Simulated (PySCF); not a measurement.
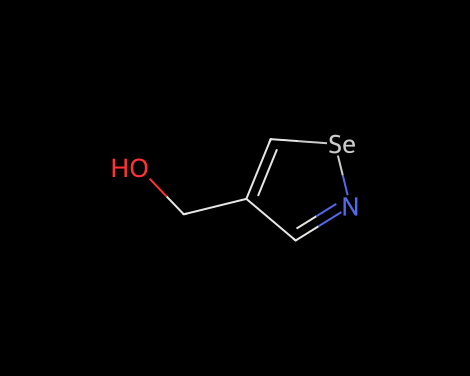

> Give its SMILES.

OCc1cn[se]c1

> What is the molecular formula?

C4H5NOSe.

> An optimisation with GFN2-xTB gave a structure of which point group?

C1. Other conformers may differ.

More results for the same structure follow; atom numbers are the same in all pictures, views and colours differ. Computed geometry: GFN2-xTB optimisation. No frequency run is at hand to confirm it as a minimum.

Shape

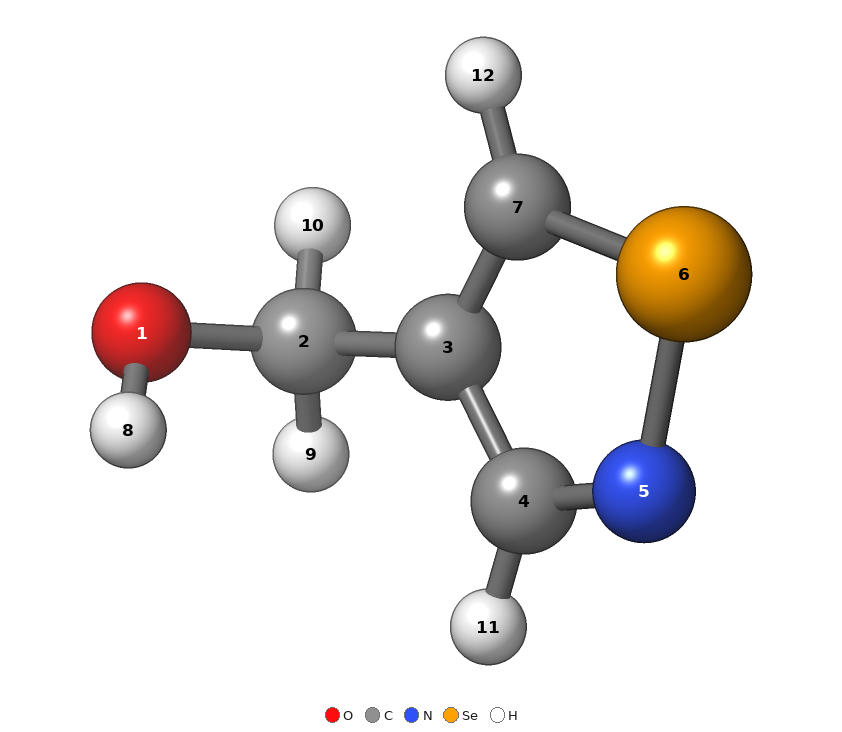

Numbered structure. No frequency run is at hand to confirm it as a minimum.

What are the angles O1–C2–C3, O1–C2–H9, C2–O1–H8, C2–C3–C4, C2–C3–C7, C3–C4–N5, C3–C4–H11, C3–C7–Se6, C3–C7–H12, C4–N5–Se6, N5–C4–H11, N5–Se6–C7?

| angle | degrees |
| --- | --- |
| O1–C2–C3 | 112.3 |
| O1–C2–H9 | 110.5 |
| C2–O1–H8 | 109.0 |
| C2–C3–C4 | 124.0 |
| C2–C3–C7 | 124.9 |
| C3–C4–N5 | 118.7 |
| C3–C4–H11 | 123.4 |
| C3–C7–Se6 | 110.3 |
| C3–C7–H12 | 126.8 |
| C4–N5–Se6 | 110.8 |
| N5–C4–H11 | 117.9 |
| N5–Se6–C7 | 89.1 |

Spin–spin coupling

No frequency run is at hand to confirm it as a minimum. Properties computed with B3LYP/pcJ-1 (pcSseg-1 on Se) indirect spin-spin coupling, non-relativistic, gas phase (PySCF 2.14.0). Isotopes: 13C, 1H, 15N, 17O.

Give the spin–spin coupling constants of these pairs, with the number of bonds between them: C4/N5, C3/N5, N5/C7, N5/H11, N5/H12.

```
   pair  bonds apart  J (Hz)
 C4, N5            1     2.8
 C3, N5            2     3.8
 N5, C7            2    −1.5
N5, H11            2   −18.5
N5, H12            3     2.2
```

Electronic properties

No frequency run is at hand to confirm it as a minimum. Method: B3LYP/pcJ-1 (pcSseg-1 on Se), gas phase (PySCF 2.14.0).

> Give the dipole moment at this level.

0.85 D.

> What is the HOMO–LUMO gap?

5.65 eV.

> Give the HOMO energy (Kohn–Sham orbital) at this level.

−7.09 eV.

Quadrupole coupling

No frequency run is at hand to confirm it as a minimum. Electric field gradients from the ground-state density, B3LYP/pcJ-1 (pcSseg-1 on Se) (PySCF 2.14.0), non-relativistic apart from any core potentials.

Give the largest field-gradient component, the quadrupole coupling constant and the asymmetry for 17O at O1 (Q = −25.6 mb), 14N at N5 (Q = 20.44 mb), 2H at H8 (Q = 2.86 mb), 2H at H9 (Q = 2.86 mb).

```tsv
atom	V_zz (a.u.)	e²qQ/h (MHz)	η
O1	−2.005	12.06	0.92
N5	−0.966	−4.64	0.27
H8	0.451	0.303	0.15
H9	0.274	0.184	0.04
```

The geometry is semi-empirical. Around Se such bond lengths and angles can be off by a tenth of an ångström or more and by several degrees, and values that hang on the shape move with them.

Cost: the PySCF run behind this (12 atoms in its input) took 57 s of wall time on one thread (processor not recorded).
